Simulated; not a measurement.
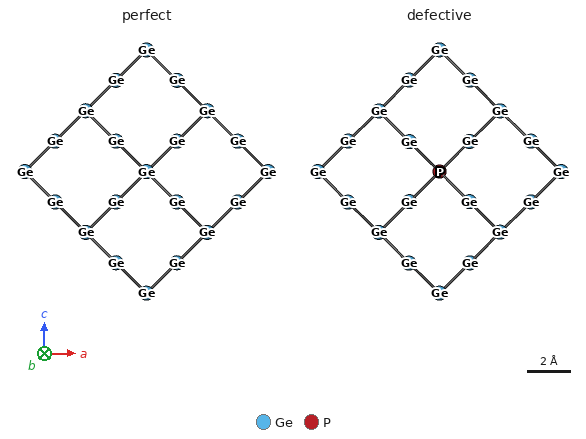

Left: perfect Ge. Right: the same region with one point defect, after relaxing the atoms in a supercell of 64 sites. Style: ball-and-stick. Shown: the atoms within 6.0 Å of one point, in a slice 3.4 Å thick across the line of sight, along the b axis.

The calculation used an electronic-structure code, DFT, HSE06, PAW, plane waves. Set-up: plane-wave cutoff 420 eV; k-point mesh 1 × 1 × 1; mesh shifted by (0.25, 0.25, 0.25); no spin polarisation. Fermi-Dirac smearing of 0.01 eV. A uniform background neutralises the charged cell. The axes drawn are those of the host's conventional cell.

Q: Which defect is it?

A: A germanium atom is replaced by phosphorus.

The charge state of the cell is +1.

Q: What does the relaxation do around it?

A: In the host the Ge atom has 4 Ge at 2.46 Å; the P atom ends with 4 Ge at 2.42 to 2.43 Å. Of the host's atoms, a germanium atom moves furthest from its site, by 0.03 Å.

Limits of the set-up: the cell is charged, on a uniform background, and energies carry no finite-size correction.

Cost: the HSE06 relaxation behind this (64 atoms in its input) took 38 s of wall time on one NVIDIA GB200 GPU, with 8 threads of Arm Neoverse V2. The machine was shared, so the time is rough. The program was a development build.
